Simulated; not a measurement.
# 1T-ZnF2 monolayer in a perpendicular field, part 2 of 2

What dipole does a perpendicular field induce in the 1T-ZnF2 monolayer, and does the gap follow? A positive field points along +c.

Plane-wave DFT, PBE-D3(BJ), built-in PAW.

So far, gap on the k-mesh (eV): step 2 (relaxing the slab) 4.56.

### 3. Atoms held, field 0

A sawtooth potential applies the field, turning back in the middle of the vacuum. With the dipole correction the typed value is the field outside the slab. The induced dipole is small, so the SCF threshold is tight.

The cell differs from the one that the last finished run ended in (c 35.175 → 19.972 Å).

Input file input.yaml:

```yaml
crystal:
  lattice:
    - [3.1593111082, 0.0, 0.0]
    - [-1.5796555541, 2.7360436782, 0.0]
    - [0.0, 0.0, 19.9717186726]
  atoms:
    - { symbol: F, position: [0.6666666667, 0.3333333333, 0.450637231] }
    - { symbol: Zn, position: [0.0, 0.0, 0.5] }
    - { symbol: F, position: [0.3333333333, 0.6666666667, 0.549362769] }
kpoints:
  mp_grid: { grid: [24, 24, 1] }
  band_path:
    path: [[0, 0, 0], [0.5, 0, 0], [0.33333333, 0.33333333, 0], [0, 0, 0]]
    npoints: 16
hamiltonian:
  xc: pbe
  dispersion: d3bj
scf:
  occupations: { method: fermi_dirac, width: 0.02585 }
  convergence: { dr2_threshold: 1.0e-10 }
efield:
  axis: 3
  dipole_correction: true
  ramp_position: 0.97
  ramp_width: 0.06
  amplitude: 0
output:
  dos: { projected: true, e_range: [-6, 5] }
  write_potential: true
  write_density: true
  volumetric_format: npy
  elf: true
```

Command:

```sh
> dft run input.yaml --threads 2 --pin off --max-ram 3072MiB --backend cpu --events-out ev --progress --plain --runs-dir out
```

Numbers of over 12 decimals in the logs are rounded to 6 here.

Log:

```text
[...]
Crystal: 3 atoms, lattice volume = 172.636 Å³
Basis set: ecut = 420 eV, 3355 PW (Γ)
Bands: 17, of which v1, the nominal top of the filled ones, is band 13 counted from 1 (12 counted from 0)
Symmetry: 6 space group operations
k-points: 61 of 576 (time reversal used)
[...]
SCF iter   1: F=—  HF=-4937.125651 eV  |F-HF|=—  |Δ(HF+E_count)|=         —  Δρ=6.81e-4  dr2=5.30e-3  ethr=1.77e-3  p=0.000 e·Å  D=7.97e-14 V/Å  ΔV_dip=-0.00 eV  dr2_dipole=4.30e-10  V_vac-E_F(+/−)=6.25/6.25 eV  ⟨swp⟩=7.3  Hψ=6589  notcnv=0
efield: sawtooth ramp at fractional position 0.9700 (set: `efield.ramp_position`, or a place that a band, a saddle search or an elastic batch's reference lends), width 0.0600; the density the first Hamiltonian is built on has a dipole p = 0.000 e·Å; the dipole correction subtracts the counter field D = 7.97e-14 V/Å, which shifts the + side's vacuum level by -0.00 eV against the − side's; the planar-averaged density in the ramp window peaks in size at 7.4e-6 e/Å³
[...]
SCF iter   2: F=—  HF=-4937.125537 eV  |F-HF|=—  |Δ(HF+E_count)|=   1.14e-4  Δρ=4.50e-4  dr2=7.80e-4  ethr=2.04e-5  p=0.000 e·Å  D=1.50e-5 V/Å  ΔV_dip=-0.00 eV  dr2_dipole=1.13e-9  V_vac-E_F(+/−)=6.55/6.55 eV  ⟨swp⟩=3.2  Hψ=2685  notcnv=0
[...]
SCF iter   9: F=-4937.126313 eV  HF=-4937.126313 eV  |F-HF|=4.64e-11  |Δ(HF+E_count)|=   1.33e-9  Δρ=1.94e-7  dr2=3.45e-11  ethr=1.00e-12  p=0.000 e·Å  D=5.00e-8 V/Å  ΔV_dip=-0.00 eV  dr2_dipole=1.82e-16  V_vac-E_F(+/−)=6.74/6.74 eV  ⟨swp⟩=5.6  Hψ=3767  notcnv=0
SCF 1 converged in 9 iterations: F = -4937.126313 eV  dr2 = 3.45e-11
[...]
NSCF: frozen V_eff on 49 k-points
efield: sawtooth ramp at fractional position 0.9700 (kept from the solve that this one continues, or follows in the run), width 0.0600; the density the first Hamiltonian is built on has a dipole p = 0.000 e·Å; the dipole correction subtracts the counter field D = 5.00e-8 V/Å, which shifts the + side's vacuum level by -0.00 eV against the − side's; the planar-averaged density in the ramp window peaks in size at 5.9e-6 e/Å³
[...]
SCF converged after 9 iterations
Free energy (F): -4937.126313 eV
[...]
Internal energy: -4937.126313 eV  (E = F + TS)
E sigma→0 (E₀):  -4937.126313 eV
Fermi energy:    -4.262330 eV
Dipole field:    D = 0.000000 V/Å  (p = 0.000000 e·Å, saw-weighted, corrected)
Work function:   Φ+ = 6.7379 eV   Φ− = 6.7381 eV
Levels:          The Fermi level and band energies are counted from a zero that moves with the ramp; work functions are not
[...]
--- Band table (eV; the first three rows and the last of 61) ---
  k-point 0: bands = [... 9 lower, -8.0630, -7.7820, -6.5822, -6.5822, -2.0216, 1.2509, 2.2770, 2.8489]
  k-point 1: bands = [... 9 lower, -8.0329, -7.7691, -6.6124, -6.5873, -1.9588, 1.2948, 2.3104, 2.8877]
  k-point 2: bands = [... 9 lower, -7.9949, -7.7331, -6.6994, -6.6014, -1.7768, 1.4234, 2.4103, 3.0036]
  k-point 60: bands = [... 9 lower, -8.4837, -8.4837, -6.9101, -6.9101, 2.3891, 5.8476, 5.8476, 5.9469]
```

It took 8.6 s on 2 threads of Intel Xeon Platinum 8488C (Sapphire Rapids), shared host; peak memory 0.56 GiB; 17 s of CPU time.

This step gave:

```
gap on the k-mesh                  : 4.561 eV
dipole along the normal            : 2.90e-8 e·Å
gap along the path                 : 4.561 eV
smallest direct gap along the path : 4.561 eV
ionisation energy, upper face      : 9.058 eV
electron affinity, upper face      : 4.497 eV
gap, the smaller of path and mesh  : 4.561 eV
```

Running mean over a fixed 2.5 Å (it still follows the layers) of the planar mean; the ramp of the sawtooth is left out. Electron's electrostatic potential energy less the Fermi level against z:

| z (Å) | electron's electrostatic potential energy less the Fermi level (eV) |
| --- | --- |
| 3 | 6.74 |
| 4 | 6.74 |
| 5 | 6.74 |
| 6 | 6.73 |
| 7 | 6.62 |
| 8 | 3.60 |
| 9 | -2.05 |
| 10 | -5.87 |
| 11 | -1.89 |
| 12 | 3.74 |
| 13 | 6.63 |
| 14 | 6.74 |
| 15 | 6.74 |
| 16 | 6.74 |
| 17 | 6.74 |

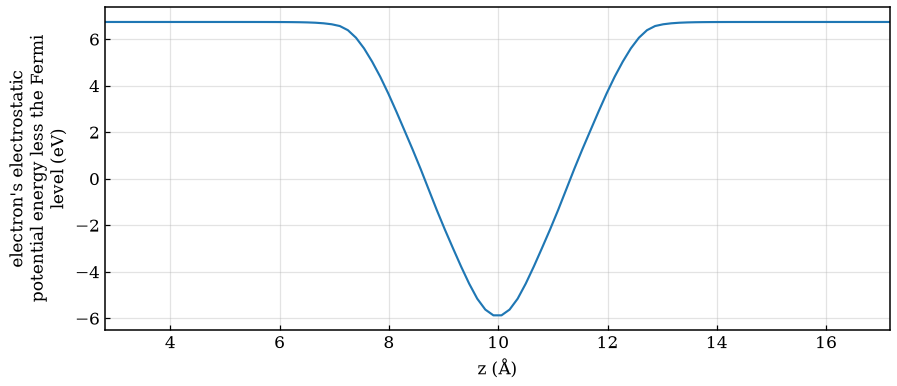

Electron's electrostatic potential energy less the Fermi level against z.

The density of states has structure finer than the step of the table below, so its rows give means over 0.5 eV, whole bins alone (the curve runs from -6 to 4.23 eV). Peaks (eV: height): -5.64: 10.5, -5.42: 9.80, -4.73: 8.72, -4.29: 9.66, -3.35: 9.18, -2.66: 21.2, -2.39: 11.5.

Density of states against energy, zero at the Fermi level of the run, which the smearing sets inside the gap; means over each step:

| energy (eV) | density of states (states/eV a cell) |
| --- | --- |
| -5.5 | 7.11 |
| -5.0 | 4.12 |
| -4.5 | 5.21 |
| -4.0 | 5.06 |
| -3.5 | 2.57 |
| -3.0 | 1.43 |
| -2.5 | 6.31 |
| -2.0 | 0 |
| -1.5 | 0 |
| -1.0 | 0 |
| -0.5 | 0 |
| 0.0 | 0 |
| 0.5 | 0 |
| 1.0 | 0 |
| 1.5 | 0 |
| 2.0 | 0.00169 |
| 2.5 | 0.212 |
| 3.0 | 0.244 |
| 3.5 | 0.278 |

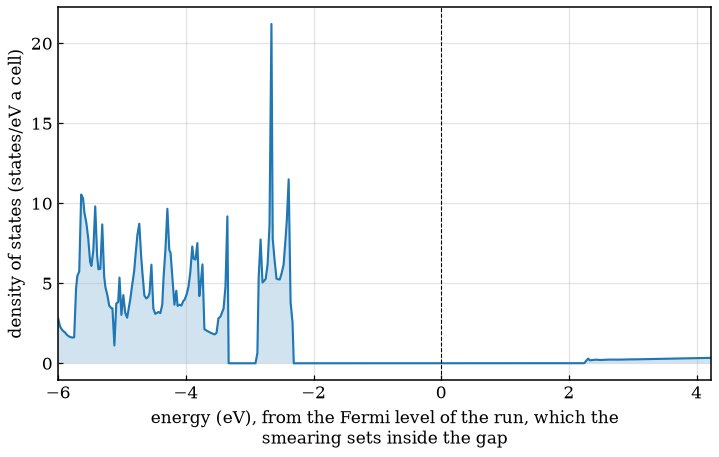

Density of states, plotted against energy.

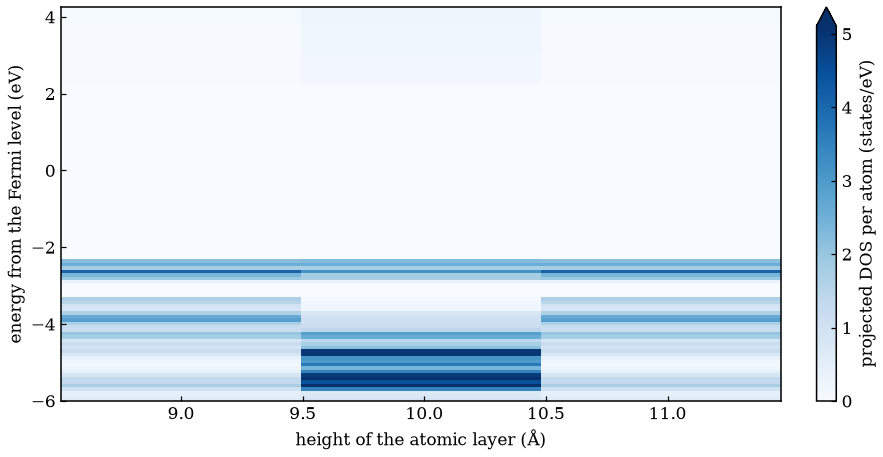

Projected DOS per atom over height of the atomic layer and energy from the Fermi level. Layers: F Zn F from below.

The electronic bands at the labelled points (eV, zero at the Fermi level of the run, which the smearing sets inside the gap):

| point | band 10 | band 11 | band 12 | band 13 | band 14 | band 15 | band 16 | band 17 |
| --- | --- | --- | --- | --- | --- | --- | --- | --- |
| Γ | -3.80 | -3.52 | -2.32 | -2.32 | 2.24 | 5.51 | 6.54 | 7.11 |
| M | -4.61 | -3.91 | -2.66 | -2.36 | 6.14 | 8.00 | 9.76 | 10.64 |
| K | -4.22 | -4.22 | -2.65 | -2.65 | 6.65 | 10.11 | 10.11 | 10.21 |
| Γ | -3.80 | -3.52 | -2.32 | -2.32 | 2.24 | 5.51 | 6.54 | 7.11 |

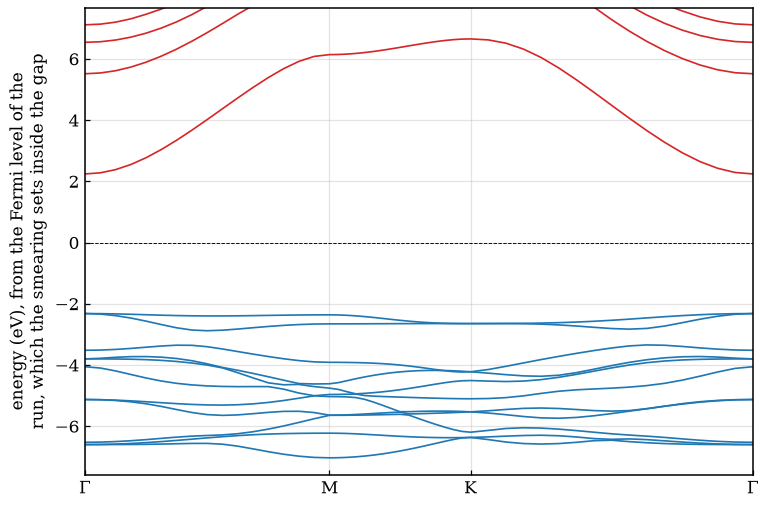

Electronic bands along the path; lines of filled and empty bands in two colours.

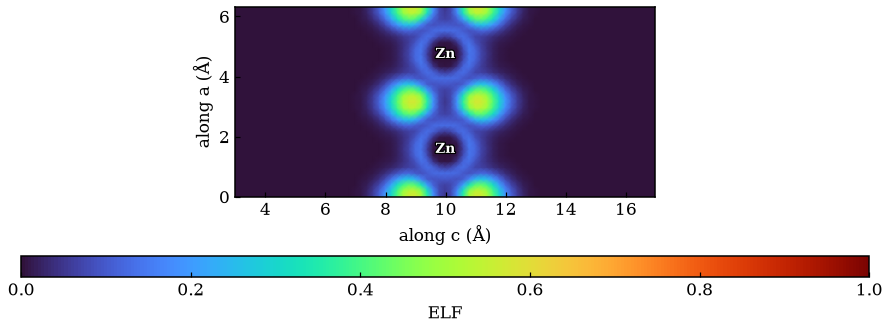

ELF in the ca plane at fractional y = 0.000, with atoms of Zn within 0.2 Å of it. It is the smooth field of the valence electrons, not physical close to the nuclei. The map starts off the cell's origin, so that atoms lie inside it. The far vacuum is left out of the map.

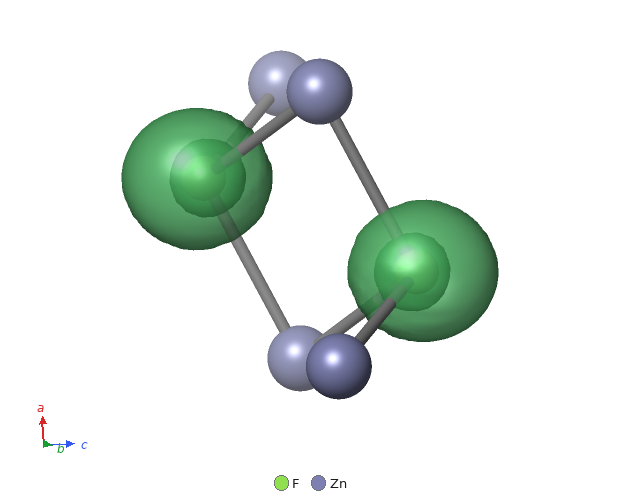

Surface of ELF = 0.76.

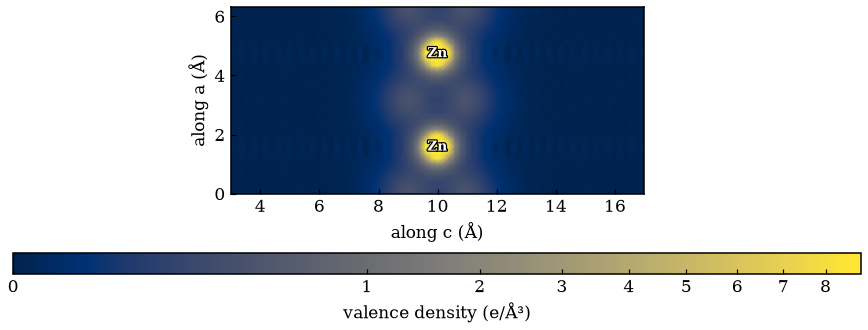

Valence density in the ca plane at fractional y = 0.000, with atoms of Zn within 0.2 Å of it. It is the smooth field of the valence electrons, not physical close to the nuclei. The map starts off the cell's origin, so that atoms lie inside it. The colour scale is stretched toward low values. The far vacuum is left out of the map.

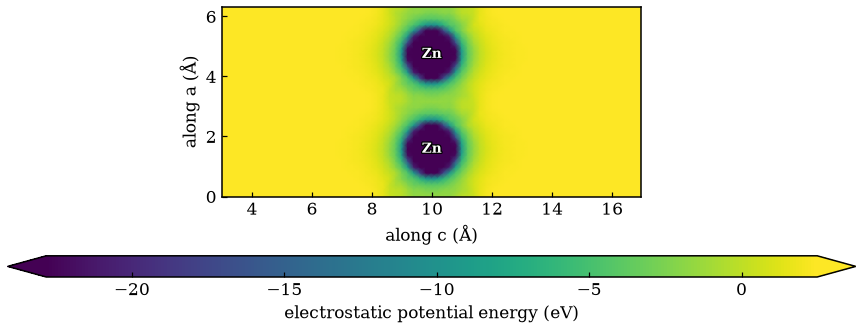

Electrostatic potential energy in the ca plane at fractional y = 0.000, with atoms of Zn within 0.2 Å of it. With pseudopotentials it is smooth inside the atoms' cores, unlike the true potential. The map starts off the cell's origin, so that atoms lie inside it. The far vacuum is left out of the map.

The gap is 4.56 eV, with the valence edge 9.06 eV and the conduction edge 4.50 eV under the upper vacuum level.

### 4. Atoms held, field 0.1 V/Å

Edit input.yaml of step 3 so:

```diff
@@ -25,5 +25,4 @@
   ramp_width: 0.06
-  amplitude: 0
+  amplitude: 0.1
 output:
-  dos: { projected: true, e_range: [-6, 5] }
   write_potential: true
@@ -31,2 +30 @@
   volumetric_format: npy
-  elf: true
```

Log:

```text
[...]
Crystal: 3 atoms, lattice volume = 172.636 Å³
Basis set: ecut = 420 eV, 3355 PW (Γ)
Bands: 17, of which v1, the nominal top of the filled ones, is band 13 counted from 1 (12 counted from 0)
Symmetry: 6 space group operations
k-points: 61 of 576 (time reversal used)
[...]
--- Band table (eV; the first three rows and the last of 61) ---
  k-point 0: bands = [... 9 lower, -8.0635, -7.7813, -6.5821, -6.5821, -2.0226, 1.2303, 2.0745, 2.8207]
  k-point 1: bands = [... 9 lower, -8.0337, -7.7684, -6.6123, -6.5871, -1.9598, 1.2736, 2.1100, 2.8522]
  k-point 2: bands = [... 9 lower, -7.9960, -7.7322, -6.6992, -6.6013, -1.7778, 1.4006, 2.2161, 2.9463]
  k-point 60: bands = [... 9 lower, -8.4877, -8.4804, -6.9156, -6.9046, 2.3887, 5.8351, 5.8577, 5.9436]
[key lines of the parts left out:]
SCF converged after 11 iterations
Free energy (F): -4937.126870 eV
Fermi energy:    -4.262768 eV
Dipole field:    D = 0.011682 V/Å  (p = 0.011145 e·Å, saw-weighted, corrected)
```

Elapsed: 9.1 s, on 2 threads; peak memory 0.54 GiB.

The dipole is 0.0111 e·Å, and the gap 4.559 eV.

### 5. Single point, field -0.1 V/Å

Edit input.yaml of step 4 so:

```diff
@@ -25,3 +25,3 @@
   ramp_width: 0.06
-  amplitude: 0.1
+  amplitude: -0.1
 output:
```

Log:

```text
[...]
Crystal: 3 atoms, lattice volume = 172.636 Å³
Basis set: ecut = 420 eV, 3355 PW (Γ)
Bands: 17, of which v1, the nominal top of the filled ones, is band 13 counted from 1 (12 counted from 0)
Symmetry: 6 space group operations
k-points: 61 of 576 (time reversal used)
[...]
--- Band table (eV; the first three rows and the last of 61) ---
  k-point 0: bands = [... 9 lower, -8.0635, -7.7813, -6.5821, -6.5821, -2.0226, 1.2303, 2.0745, 2.8207]
  k-point 1: bands = [... 9 lower, -8.0337, -7.7684, -6.6123, -6.5871, -1.9598, 1.2736, 2.1100, 2.8522]
  k-point 2: bands = [... 9 lower, -7.9960, -7.7323, -6.6992, -6.6013, -1.7778, 1.4006, 2.2161, 2.9463]
  k-point 60: bands = [... 9 lower, -8.4877, -8.4804, -6.9156, -6.9046, 2.3887, 5.8351, 5.8577, 5.9436]
[key lines of the parts left out:]
SCF converged after 11 iterations
Free energy (F): -4937.126870 eV
Fermi energy:    -4.262768 eV
Dipole field:    D = -0.011683 V/Å  (p = -0.011146 e·Å, saw-weighted, corrected)
```

Run time: 8.9 s. Hardware: 2 threads; peak memory 0.54 GiB; 18 s of CPU time.

The dipole is -0.0111 e·Å, and the gap 4.559 eV.

### 6. Response, atoms held

This step: plane-wave DFT, PBE-D3(BJ), built-in PAW; response to a field along the normal, atoms held.

The dipoles give the slope, and the difference of two potentials shows where the field is screened.

Numbers from this step:

```
equivalent conductor thickness p/(ε₀AE) : 2.333 Å
distance between the outer atoms        : 1.972 Å
```

Table of dipole of the cell by applied field:

| applied field (V/Å) | dipole of the cell (e·Å) |
| --- | --- |
| -0.1000 | -0.0111 |
| 0.0000 | 2.9e-8 |
| 0.1000 | 0.0111 |

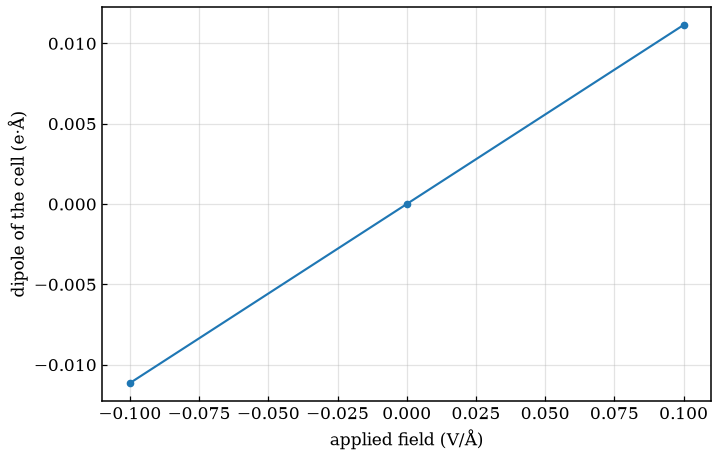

Dipole of the cell, plotted against applied field.

Local field over the applied field, running mean. From the potentials at -0.1 and 0.1 V/Å; running mean over 2.5 Å. Local field over applied field against z:

| z (Å) | local field over applied field |
| --- | --- |
| 5 | 1.000 |
| 6 | 0.996 |
| 7 | 0.948 |
| 8 | 0.744 |
| 9 | 0.473 |
| 10 | 0.334 |
| 11 | 0.480 |
| 12 | 0.751 |
| 13 | 0.952 |
| 14 | 0.996 |
| 15 | 1.000 |

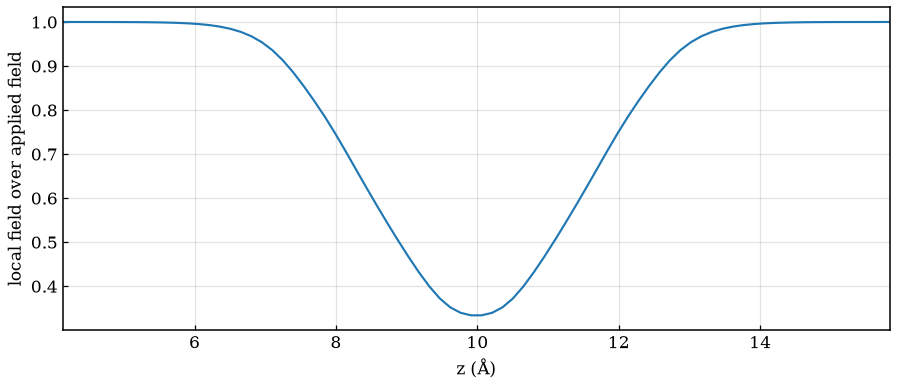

Local field over applied field against z.

The induced electron density oscillates, so the rows of the table below give means over windows of 0.74 Å about each position, cut where the curve ends. Its maxima inside the range that stand out by 2 % of the span (Å: e/Å³ per V/Å): 8.43: 0.00328, 9.17: 0.00208, 10.36: 2.3e-4, 11.10: -0.00102. Its minima: 8.88: 0.00102, 9.62: -2.3e-4, 10.80: -0.00208, 11.54: -0.00328.

Electrons, planar mean, per unit field. Induced electron density against z; means over each step:

| z (Å) | induced electron density (e/Å³ per V/Å) |
| --- | --- |
| 4.51 | 1.9e-7 |
| 5.25 | 1.7e-6 |
| 5.99 | 1.5e-5 |
| 6.73 | 1.2e-4 |
| 7.47 | 7.6e-4 |
| 8.21 | 0.00264 |
| 8.95 | 0.00168 |
| 9.69 | 9.6e-5 |
| 10.43 | -4.5e-4 |
| 11.17 | -0.00195 |
| 11.91 | -0.00230 |
| 12.65 | -5.3e-4 |
| 13.39 | -8.0e-5 |
| 14.13 | -9.9e-6 |
| 14.87 | -1.1e-6 |
| 15.61 | -1.4e-7 |

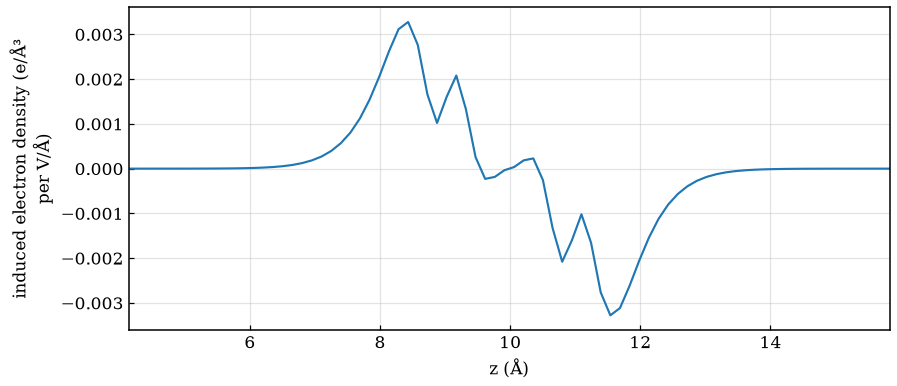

Induced electron density, plotted against z.

The smaller of the gaps on the path and on the k-mesh, counted as 0 under 0.03 eV; in a wide-gap layer a fall can come from a state in the tilted vacuum. The gap stays at 4.56 eV for applied field from -0.1 to 0.1 V/Å.

By hand: between -0.1 and 0.1 V/Å the dipole changes by 0.02229 e·Å, a slope of 0.1115 e·Å²/V. A perfect conductor of thickness t has p = ε₀AEt, so t = 180.95 × 0.1115 / 8.644 = 2.33 Å (e/ε₀ = 180.95 V·Å, A in Å²).

The induced dipole is that of a conductor 2.33 Å thick.

### 7. What came out

| Quantity | Value |
| --- | --- |
| gap without field | 4.56 eV |
| ionisation energy, upper face | 9.06 eV |
| electron affinity, upper face | 4.50 eV |
| equivalent conductor thickness, atoms held | 2.33 Å |

**Reading.** The induced dipole equals that of a perfect conductor 2.33 Å thick, while the outer atoms lie 1.97 Å apart; an out-of-plane ε follows only once a thickness t is chosen, by 1 − 1/ε = 2.33 Å / t. The gap stays within 0.01 eV of 4.56 eV over the fields run, up to 0.1 V/Å in size. Semilocal functionals give gaps that are too small, and excitons are not included.

[Logs are printed without paths, hosts, clocks, repeated set-up lines and the standing remarks that a program may print on its own settings, such as how far it seeks lower states.]

[Hosts, paths, dates, database ids (printed as entryN), source tags and the programs' standing remarks are cut or masked in the printed files.]

[Maps of the electrostatic potential energy from the program leave out the sawtooth potential of an applied field or a dipole correction, so their vacuum need not be flat; planar profiles and work functions include it.]
